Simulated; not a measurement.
## VH (Fm-3m): Grüneisen parameters

Aim: how the phonons of VH (Fm-3m) shift with volume, and the thermal expansion that follows.

Main program and level: unnamed code; DFT LDA, scalar-relativistic, plane waves, norm-conserving pseudopotentials.

**1. The starting structure**

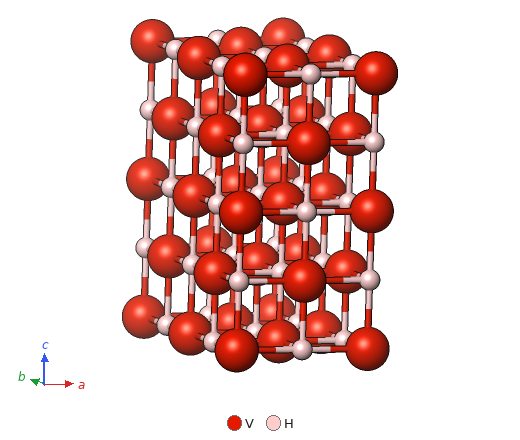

The starting structure, seen slightly off an axis (vanadium red, hydrogen pink). 1×2×2 cells are drawn. This picture shows the conventional cell, with its axes. Some periodic images of atoms are drawn too.

**2. Response at finite wavevector**

The cell comes from relaxations at this level that are not shown. Stability and thermal properties need the whole zone. Linear response on a 4×4×4 q mesh gives force constants as far as a supercell of that size would.

File input.yaml:

```yaml
crystal:
  lattice:
    - [0.0, 1.9342684163, 1.9342684163]
    - [1.9342684163, 0.0, 1.9342684163]
    - [1.9342684163, 1.9342684163, 0.0]
  atoms:
    - { symbol: V, position: [0.0, 0.0, 0.0] }
    - { symbol: H, position: [0.5, 0.5, 0.5] }
kpoints:
  mp_grid: { grid: [16, 16, 16] }
hamiltonian:
  xc: lda
  pseudopotentials: { kind: nc }
scf:
  occupations: { method: methfessel_paxton, width: 0.15 }
output:
  eigenvalues: true
phonons:
  method: dfpt
  qmesh: [4, 4, 4]
  temperatures: { t_max: 1000, t_step: 50 }
  qpath:
    path:
      - [[0.0, 0.0, 0.0], [0.5, 0.0, 0.5], [0.625, 0.25, 0.625]]
      - [[0.375, 0.375, 0.75], [0.0, 0.0, 0.0], [0.5, 0.5, 0.5], [0.5, 0.25, 0.75], [0.5, 0.0, 0.5]]
    npoints: 10
```

Run with:

```sh
dft run input.yaml --threads 4 --pin off --max-ram 7168MiB --backend cpu --events-out ev --progress --plain --runs-dir out
```

What it wrote:

```text
Engine: dft, aarch64-unknown-linux-gnu
Pseudopotentials: kind: nc
Pseudopotential: V, nc, valence charge 13, recommended cutoff 1142.878222 eV (normal), V.nc.paw (PseudoDojo's, or run here from an input of PseudoDojo's: the run reads no file of this project's for it)
Pseudopotential: H, nc, valence charge 1, recommended cutoff 1006.821291 eV (normal), H.nc.paw (PseudoDojo's, or run here from an input of PseudoDojo's: the run reads no file of this project's for it)
Functional definition: SPW92
  exchange = slater_x
  correlation = pw_c
Crystal: 2 atoms, lattice volume = 14.474 Å³
Basis set: ecut = 1142.878222 eV, 1243 PW (Γ), exchange–correlation on 64×64×64 points (8 copies of the dense FFT grid, shifted against one another)
Bands: 11, of which v1, the nominal top of the filled ones, is band 7 counted from 1 (6 counted from 0)
Symmetry: 48 space group operations
k-points: 145 of 4096
Non-local potential: V, projectors of the file, l = 0: 2, l = 1: 2, l = 2: 2
Non-local potential: H, projectors of the file, l = 0: 2, l = 1: 1
Initial density: superposition of atomic densities (chi_scale 0.1, normalization cell, long waves kept (reshape's long-wave potential 0.00 eV rms))
Initial wavefunctions: pseudopotential atomic-orbital guess
Functional: x = slater, c = lda
SCF iter   1: F=—  HF=-2023.726195 eV  |F-HF|=—  |Δ(HF+E_count)|=         —  Δρ=1.15e-1  dr2=1.45e0  ethr=3.10e-3  ⟨swp⟩=5.8  Hψ=9816  notcnv=0
preconditioner: auto → none  [metal: Δε(μ)=0.033 eV  Ē_g=7.581 eV  σ=0.150 eV  W_gap=0.18  n_scr=0 (ndim 8)  ℏωp=23.9 eV  f_vac=0.000  D(μ)=1.11/eV (n_scr^D=14)]
SCF iter   2: F=—  HF=-2023.338554 eV  |F-HF|=—  |Δ(HF+E_count)|=   3.88e-1  S|Δr|=    0.00e0  Δρ=5.67e-2  dr2=2.25e-1  ethr=3.10e-3  ⟨swp⟩=3.4  Hψ=5087  notcnv=0  defer=2
SCF iter   3: F=—  HF=-2023.272112 eV  |F-HF|=—  |Δ(HF+E_count)|=   6.64e-2  S|Δr|=    0.00e0  Δρ=2.11e-2  dr2=1.09e-2  ethr=1.61e-3  ⟨swp⟩=3.2  Hψ=3739  notcnv=0  defer=7
SCF iter   4: F=—  HF=-2023.270007 eV  |F-HF|=—  |Δ(HF+E_count)|=   2.11e-3  S|Δr|=    0.00e0  Δρ=2.26e-3  dr2=1.71e-4  ethr=7.78e-5  ⟨swp⟩=2.4  Hψ=2417  notcnv=0  defer=7
SCF iter   5: F=—  HF=-2023.269962 eV  |F-HF|=—  |Δ(HF+E_count)|=   4.46e-5  S|Δr|=    0.00e0  Δρ=2.25e-4  dr2=6.42e-6  ethr=1.22e-6  ⟨swp⟩=3.1  Hψ=2804  notcnv=0  defer=7
SCF iter   6: F=—  HF=-2023.269960 eV  |F-HF|=—  |Δ(HF+E_count)|=   2.45e-6  S|Δr|=    0.00e0  Δρ=2.70e-5  dr2=5.83e-8  ethr=4.59e-8  ⟨swp⟩=2.9  Hψ=2506  notcnv=0  defer=7
SCF iter   7: F=—  HF=-2023.269960 eV  |F-HF|=—  |Δ(HF+E_count)|=   4.47e-7  S|Δr|=    0.00e0  Δρ=4.36e-6  dr2=9.14e-10  ethr=4.16e-10  ⟨swp⟩=2.9  Hψ=2842  notcnv=0  defer=7
SCF iter   8: F=—  HF=-2023.269960 eV  |F-HF|=—  |Δ(HF+E_count)|=  4.04e-10  S|Δr|=    0.00e0  Δρ=6.63e-7  dr2=4.60e-11  ethr=6.53e-12  ⟨swp⟩=3.2  Hψ=2852  notcnv=0  defer=7
SCF iter   9: F=-2023.269960 eV  HF=-2023.269960 eV  |F-HF|=4.55e-13  |Δ(HF+E_count)|=  1.39e-11  S|Δr|=    0.00e0  Δρ=1.78e-8  dr2=2.26e-14  ethr=1.00e-12  ⟨swp⟩=9.5  Hψ=9499  notcnv=0
SCF 1 converged in 9 iterations: F = -2023.269960 eV  dr2 = 2.26e-14
Initial density: read from a saved state, or passed on in memory by an earlier SCF of this step, an earlier step, the calling program or the single point that the run made first
iter 1 solved again at ethr=2.40e-9 eV; its pass at ethr=3.10e-3 eV (dr2=3.36e-7 eV) is discarded
SCF iter   1: F=—  HF=-2023.269961 eV  |F-HF|=—  |Δ(HF+E_count)|=         —  Δρ=2.36e-7  dr2=4.80e-12  ethr=2.40e-9  ⟨swp⟩=6.8  Hψ=17655  notcnv=0
preconditioner: auto → none  [metal: Δε(μ)=0.009 eV  Ē_g=7.026 eV  σ=0.150 eV  W_gap=0.05  n_scr=0 (ndim 8)  ℏωp=23.9 eV  f_vac=0.000  D(μ)=1.81/eV (n_scr^D=26)]
SCF iter   2: F=-2023.269960 eV  HF=-2023.269960 eV  |F-HF|=6.37e-12  |Δ(HF+E_count)|=   2.33e-7  S|Δr|=    0.00e0  Δρ=2.69e-7  dr2=7.41e-12  ethr=1.00e-12  ⟨swp⟩=8.0  Hψ=7651  notcnv=0
SCF 2 converged in 2 iterations: F = -2023.269960 eV  dr2 = 7.41e-12
phonons: the bands overlap, so this run is a metal and interpolates without the dipole-dipole term. If the crystal is really an insulator or semiconductor, its LO-TO splitting is missing
NSCF: frozen V_eff on 145 k-points
NSCF: frozen V_eff on 349 k-points
DFPT response loops at q = (0, 0, 0) (fractional): preconditioner auto → Kerker (q_TF=auto, 2.713 Å⁻¹) (partly filled bands, converged f_vac=0.000); β = 1.00, the filter's whole step (`scf.mixing.beta` (0.50) is not read by the response loops under this deck's `scf.mixing.preconditioner`; to damp them name `kerker` or `kerker_dos`, under which they read `scf.mixing.beta`, and type it under 1.00, their step now; both keys bind the ground state too); Broyden in place of MSR1
NSCF: frozen V_eff on 4352 k-points
DFPT response loops at q = (0, 0, 0.25) (fractional): mixed as the last ones told, above
NSCF: frozen V_eff on 2196 k-points
DFPT response loops at q = (0, 0, -0.5) (fractional): mixed as the last ones told, above
NSCF: frozen V_eff on 2320 k-points
DFPT response loops at q = (0, 0.25, 0.25) (fractional): mixed as the last ones told, above
NSCF: frozen V_eff on 8192 k-points
DFPT response loops at q = (0, 0.25, -0.5) (fractional): mixed as the last ones told, above
phonons.qmesh, q = [0.0000, 0.2500, -0.5000]: its response loops start from zero, take more passes and end by a threshold: the memory limit or budget leaves too little room for the subspace of the ground state's own states beside the solves, or none could be made (phonons.method)
NSCF: frozen V_eff on 4352 k-points
DFPT response loops at q = (0, 0.25, -0.25) (fractional): mixed as the last ones told, above
NSCF: frozen V_eff on 1242 k-points
DFPT response loops at q = (0, -0.5, -0.5) (fractional): mixed as the last ones told, above
NSCF: frozen V_eff on 2320 k-points
DFPT response loops at q = (0.25, -0.5, -0.25) (fractional): mixed as the last ones told, above
SCF converged after 9 iterations
Stability not checked: this state was not tested for a lower state beside it, because cold or Methfessel-Paxton smearing, or corrected tetrahedra, fill the levels in a way that the test cannot read (fill_not_monotonic; see scf.lower_state_search)
Free energy (F): -2023.269960 eV
Harris-Foulkes:  -2023.269960 eV  (|F-HF|=4.55e-13)
Internal energy: -2023.268528 eV  (E = F + TS)
E sigma→0 (E₀):  -2023.269602 eV
Entropy (-TS):   -0.001433 eV (-0.716 meV/atom)
Fermi energy:    16.813608 eV
--- Per-component energies (eV) ---
  E_band       = -136.830004
  E_kinetic    = 847.052525
  E_local      = -1444.889928  (includes V_loc(G=0)·N_el)
  E_nonlocal   = 6.130844
  E_hartree    = 391.457979
  E_xc         = -319.679991
  E_vxc        = -328.039397  (∫ρ·V_xc dr)
  E_ewald      = -1503.339956
  E_smearing   = -0.001433  (= −TS)
  E_closure    = 0.000000  (closes the sum)
  Σ components = -2023.269960   (vs F -2023.269960, Δ=0.00e0)
--- Band table (eV; the first three rows and the last of 145) ---
  k-point 0: bands = [... 3 lower, -20.4102, 6.1383, 16.7240, 16.7240, 16.7240, 18.2801, 18.2801, 30.1726]
  k-point 1: bands = [... 3 lower, -20.4139, 6.2680, 16.6375, 16.7732, 16.7732, 18.2384, 18.2384, 29.5102]
  k-point 2: bands = [... 3 lower, -20.4245, 6.6481, 16.3880, 16.8864, 16.8864, 18.1563, 18.1563, 28.1611]
  k-point 144: bands = [... 3 lower, -20.7050, 9.9225, 15.3549, 15.3549, 17.6748, 19.9887, 23.1721, 24.7599]
--- Phonons (Γ-DFPT): 2 representative perturbations + reference (Σ response iterations 5) ---
  ASR residual: 2.924e-5 → 0.000e0 eV/Å²; symmetrization residual: 3.544e-7 eV/Å²
  ASR residual per site (eV/Å²): 2.92e-5 4.36e-6
  Γ frequencies (cm⁻¹): 0.00 0.00 0.00 1067.73 1067.73 1067.73
--- Phonons (arbitrary-q DFPT): 8 irreducible q on the 4×4×4 mesh ---
  q = [0.0000, 0.0000, 0.0000] (star 1, of the zone-centre solve; hermiticity 1.71e-7, symmetrization 1.01e-14): -0.00 -0.00 0.00 1067.73 1067.73 1067.73
  q = [0.0000, 0.0000, 0.2500] (star 8, 2 solved perturbations on 2176 of 4096 k-point pairs; hermiticity 5.81e-9, symmetrization 2.37e-13, the responses' own estimated error 1.0e-5 eV/Å²): 75.13 75.13 232.18 1046.72 1046.72 1053.07
  q = [0.0000, 0.0000, -0.5000] (star 4, 2 solved perturbations on 1098 of 4096 k-point pairs; hermiticity 1.64e-9, symmetrization 7.96e-10, the responses' own estimated error 1.2e-5 eV/Å²): 106.29 106.29 378.61 1037.38 1037.38 1051.61
  q = [0.0000, 0.2500, 0.2500] (star 6, 4 solved perturbations in 3616 linear systems a pass and spin channel, the states on 1160 of 4096 k-point pairs; hermiticity 2.53e-8, symmetrization 3.32e-13, the responses' own estimated error 8.7e-6 eV/Å²): 82.22 82.22 204.90 1047.71 1047.71 1094.26
  q = [0.0000, 0.2500, -0.5000] (star 24, 4 solved perturbations in 12544 linear systems a pass and spin channel, the states on 4096 of 4096 k-point pairs; hermiticity 4.83e-7, symmetrization 4.57e-14): 159.33 164.36 297.10 1066.94 1070.57 1084.87
  q = [0.0000, 0.2500, -0.2500] (star 12, 4 solved perturbations in 6672 linear systems a pass and spin channel, the states on 2176 of 4096 k-point pairs; hermiticity 5.01e-9, symmetrization 1.06e-13, the responses' own estimated error 1.1e-5 eV/Å²): 120.98 185.31 305.29 1047.49 1066.22 1069.90
  q = [0.0000, -0.5000, -0.5000] (star 3, 4 solved perturbations in 1940 linear systems a pass and spin channel, the states on 621 of 4096 k-point pairs; hermiticity 9.43e-9, symmetrization 4.22e-9, the responses' own estimated error 1.0e-5 eV/Å²): 183.05 183.05 306.07 1086.01 1086.01 1128.29
  q = [0.2500, -0.5000, -0.2500] (star 6, 4 solved perturbations in 3498 linear systems a pass and spin channel, the states on 1160 of 4096 k-point pairs; hermiticity 5.97e-9, symmetrization 3.76e-10, the responses' own estimated error 1.2e-5 eV/Å²): 214.26 232.41 232.41 1083.91 1083.91 1092.82
  sum rule: each row above includes the acoustic sum rule's correction from the zone centre's row sums; it moved no ω² by more than (1.08 cm⁻¹)²
  mesh force constants: q→R imaginary residual 2.34e-18; ASR residual 2.924e-5 → 0.000e0 eV/Å²; symmetrization residual 8.882e-15 eV/Å²
  interpolated dispersion: 62 rows × 6 modes
  density of states and harmonic sums: on the 28×28×28 q-mesh, interpolated from the force constants of a 4×4×4 supercell (no non-analytic term)
  largest difference from the sums on the solved wave vectors: F 1.57e-2 eV, S 1.98e-5 and C_V 4.41e-6 eV/K
  zero-point energy: 0.233449 eV/cell   skipped modes (ω ≤ 0): 3   left out of the sums: 2.28e-5 of the cell's modes: C_V's classical limit lies that fraction below 3 k_B per atom; for a crystal, a wire or a layer, F and S can be off by more, and a phonons.interpolated_qmesh denser along its periods is the remedy for the sampling
```

It took 7.2 min on 4 threads of Arm Neoverse V2, shared host; peak memory 4.4 GiB; 28 min of CPU time.

Reading the cycles: dr2 is the Hartree energy of the density residual (eV), the measure of convergence; HF is the Harris–Foulkes estimate of the energy, which meets the free energy F at convergence.

This run has no spin polarisation, although V can carry a moment.

This step gave:

```
volume per atom                                            : 7.237 Å³
gap on the k-mesh                                          : 0 eV
sum-rule residual before enforcement                       : 2.92e-5 eV/Å²
lowest frequency on the path                               : 0 cm⁻¹
point group                                                : m-3m
highest frequency on the path or at a solved wavevector    : 1128 cm⁻¹
mean frequency                                             : 627.6 cm⁻¹
Debye temperature (second moment)                          : 1428 K
logarithmic mean frequency                                 : 421.9 cm⁻¹
highest optical mode at the zone centre (no LO-TO term)    : 1068 cm⁻¹
lowest optical zone-centre mode                            : 1068 cm⁻¹
lowest mode on the q mesh (acoustic modes at Γ apart)      : 75.13 cm⁻¹
zero-point energy per atom                                 : 116.7 meV
heat capacity at 300 K                                     : 13.52 J/(mol atoms K)
vibrational entropy at 300 K                               : 16.21 J/(mol atoms K)
edges of the widest gap between branches, on path and mesh : 378.6, 1037 cm⁻¹
```

Frequencies (cm⁻¹) solved at each irreducible wavevector; negative means imaginary. Frequencies by wavevector, by row:

```csv
q in reciprocal lattice units,star,mode 1,mode 2,mode 3,mode 4,mode 5,mode 6
0 0 0,1,0,0,0,1068,1068,1068
0 0 0.25,8,75.1,75.1,232.2,1047,1047,1053
0 0 -0.5,4,106.3,106.3,378.6,1037,1037,1052
0 0.25 0.25,6,82.2,82.2,204.9,1048,1048,1094
0 0.25 -0.5,24,159.3,164.4,297.1,1067,1071,1085
0 0.25 -0.25,12,121,185.3,305.3,1048,1066,1070
0 -0.5 -0.5,3,183.1,183.1,306.1,1086,1086,1128
0.25 -0.5 -0.25,6,214.3,232.4,232.4,1084,1084,1093
```

Symmetry leaves 8 wavevectors to solve. The lowest mode among them, the acoustic zeros apart, lies at q = (0, 0, 0.25) and is real, 75.1 cm⁻¹.

**3. Relaxing at another volume, volume ratio 0.97**

The volume is scaled by 0.97 and held; symmetry leaves nothing to relax, so this is a single point. The modes can then be followed against volume.

input.yaml, the sections that differ from step 2:

```yaml
crystal:
  lattice:
    - [0.0, 1.9147290156, 1.9147290156]
    - [1.9147290156, 0.0, 1.9147290156]
    - [1.9147290156, 1.9147290156, 0.0]
  atoms:
    - { symbol: V, position: [0.0, 0.0, 0.0] }
    - { symbol: H, position: [0.5, 0.5, 0.5] }
output:
  forces: true
  stress: true
  eigenvalues: true
  write_density: true
  write_potential: true
  elf: true
  volumetric_format: npy
# kpoints, hamiltonian, scf: as in step 2
# phonons: removed
```

What it wrote:

```text
[...]
Crystal: 2 atoms, lattice volume = 14.040 Å³
Basis set: ecut = 1142.878222 eV, 1243 PW (Γ)
Bands: 11, of which v1, the nominal top of the filled ones, is band 7 counted from 1 (6 counted from 0)
Symmetry: 48 space group operations
[...]
k-points: 145 of 4096
[...]
--- Band table (eV; the first three rows and the last of 145) ---
  k-point 0: bands = [... 3 lower, -19.7428, 6.5797, 17.3113, 17.3113, 17.3113, 18.9398, 18.9398, 31.1164]
  k-point 1: bands = [... 3 lower, -19.7469, 6.7133, 17.2209, 17.3625, 17.3625, 18.8957, 18.8957, 30.4219]
  k-point 2: bands = [... 3 lower, -19.7585, 7.1044, 16.9611, 17.4806, 17.4806, 18.8088, 18.8088, 29.0283]
  k-point 144: bands = [... 3 lower, -20.0683, 10.3496, 15.9117, 15.9117, 18.3068, 20.7212, 24.0153, 25.6297]
[key lines of the parts left out:]
SCF converged after 7 iterations
Free energy (F): -2023.260319 eV
Fermi energy:    17.413448 eV
P = ⅓ Tr σ = 7.2924 GPa (72.924 kbar)
```

Run time: 1.8 s. Hardware: 4 threads; peak memory 0.33 GiB; 6.8 s of CPU time.

Numbers from this step:

```yaml
pressure: 7.292 GPa
volume_per_atom: 7.020 Å³
```

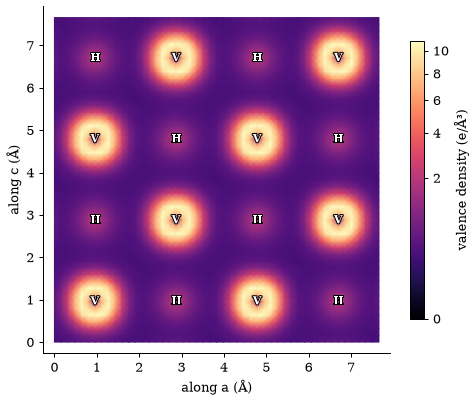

Valence density in the ac plane of the conventional cell at fractional y = 0.000, with atoms of V and H within 0.2 Å of it. It is the smooth field of the valence electrons, not physical close to the nuclei. The map starts off the cell's origin, so that atoms lie inside it. The colour scale is stretched toward low values.

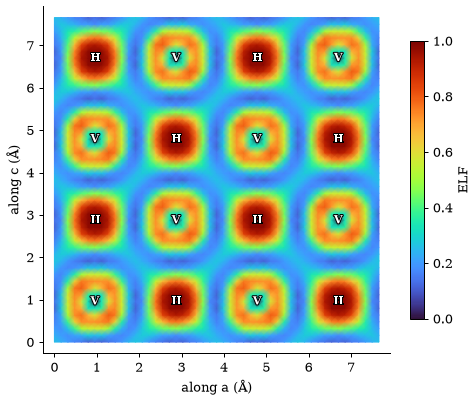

ELF in the ac plane of the conventional cell at fractional y = 0.000, with atoms of V and H within 0.2 Å of it. It is the smooth field of the valence electrons, not physical close to the nuclei. The map starts off the cell's origin, so that atoms lie inside it.

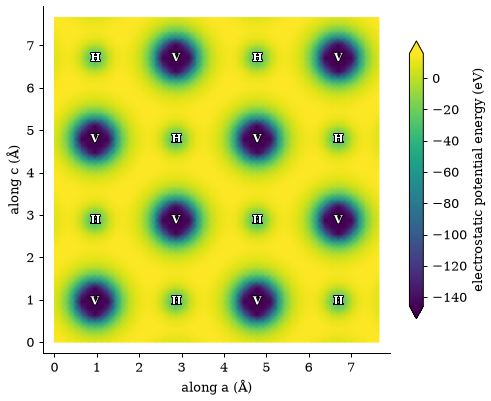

Electrostatic potential energy in the ac plane of the conventional cell at fractional y = 0.000, with atoms of V and H within 0.2 Å of it. With pseudopotentials it is smooth inside the atoms' cores, unlike the true potential. The map starts off the cell's origin, so that atoms lie inside it.

The run ends at a pressure of 7.29 GPa.

(Part 1 of 2 ends here.)

[Logs are printed without paths, hosts, clocks, repeated set-up lines and the standing remarks that a program may print on its own settings, such as how far it seeks lower states.]

[Hosts, paths, dates, database ids (printed as entryN), source tags and the programs' standing remarks are cut or masked in the printed files.]
